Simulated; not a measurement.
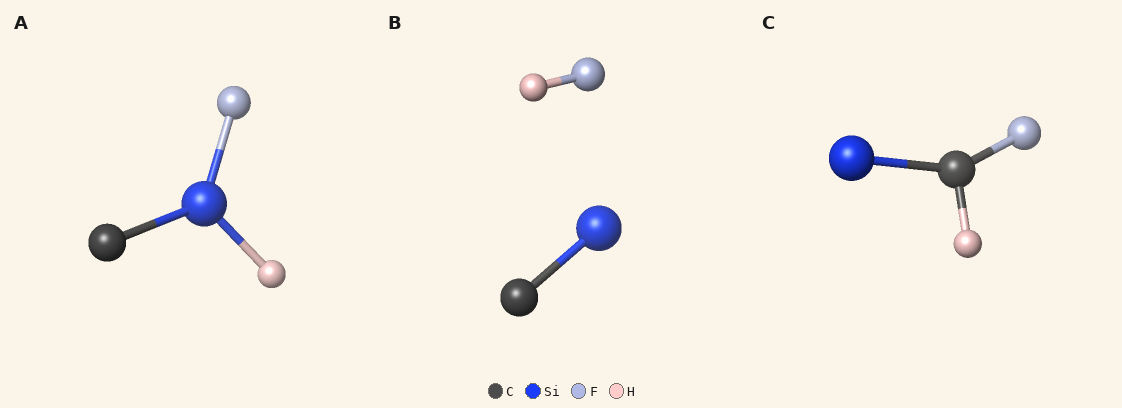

3 stationary structures of one formula. Geometries: PBE-D4/def2-SVP. Electronic energies: PBE-D4/def2-SVP, without zero-point energy. No frequency run is at hand to confirm each as a minimum.

Rank them by energy, lowest first.

C is lowest (Cs); A lies 50.4 kcal/mol above it (Cs), B lies 95.3 kcal/mol above it (Cs).

Run times: 3 timed runs behind this (inputs of 4 atoms) took 4 to 16 s of wall time each, on 2 threads of Arm Neoverse V1. The hosts were shared, so the times are rough. The program was a development build.
